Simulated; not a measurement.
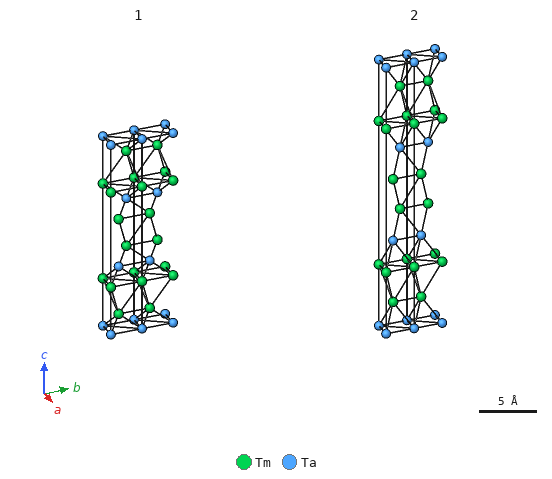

Two geometries of solid Tm$_{2}$Ta (a generated structure, set up in R-3m) (coarse preliminary run), drawn at one scale. One is the start of a relaxation, the other its converged end. Style: ball-and-stick. Shown: the conventional cell (3 times the calculation's cell), repeated 1 × 2 × 1 with one cell outlined, slightly off an axis. Lengths and directions refer to the drawn axes.

Method: DFT PBE, scalar-relativistic, plane waves, PAW; 4f electrons in the core of a trivalent norm-conserving potential. (plane-wave cutoff 690 eV; k-point mesh 6 × 6 × 6; occupations gaussian; smearing width 0.1 eV; no spin polarisation; cell and atoms relaxed; force threshold 0.04 eV/Å; at most 70 steps)

Question: Which geometry has the lower energy?

Answer: Structure 2 is the relaxed one. The energy falls by 1457 meV per atom in 12 accepted moves (14 points after the start). Largest force component: 5.3 eV/Å at the start, 0.013 eV/Å at the end. Pressure: 31.52 GPa at the start and 0.06 GPa at the end. The SCF was repeated twice at an unchanged geometry on a basis and grid sized afresh for the cell, which shifted the energy by 106 meV per atom at most. The largest moves relative to the cell, 0.47 Å, are those of Tm atoms. Ta stays in place. The volume changes by +14.1 %, with a = b 3.637 → 3.280 Å (−9.8 %), c 17.120 → 24.028 Å (+40.4 %). Among the contacts that change: Tm–Tm 3.543 → 5.287 Å, Ta–Tm 2.539 → 3.111 Å, Ta–Ta 3.637 → 3.280 Å, Tm–Tm 3.637 → 3.280 Å. The space group stays R-3m (No. 166).

Run time: the PBE cell relaxation behind this (3 atoms in its input) needed 94 s on one thread of Arm Neoverse V1, with a peak memory of 0.4 GiB. The command was `dft run input.yaml --threads 1 --pin off --max-ram 2560MiB --backend cpu --events-out ev --progress --plain --runs-dir out`. The host was shared, so the time is rough. The program was a development build.
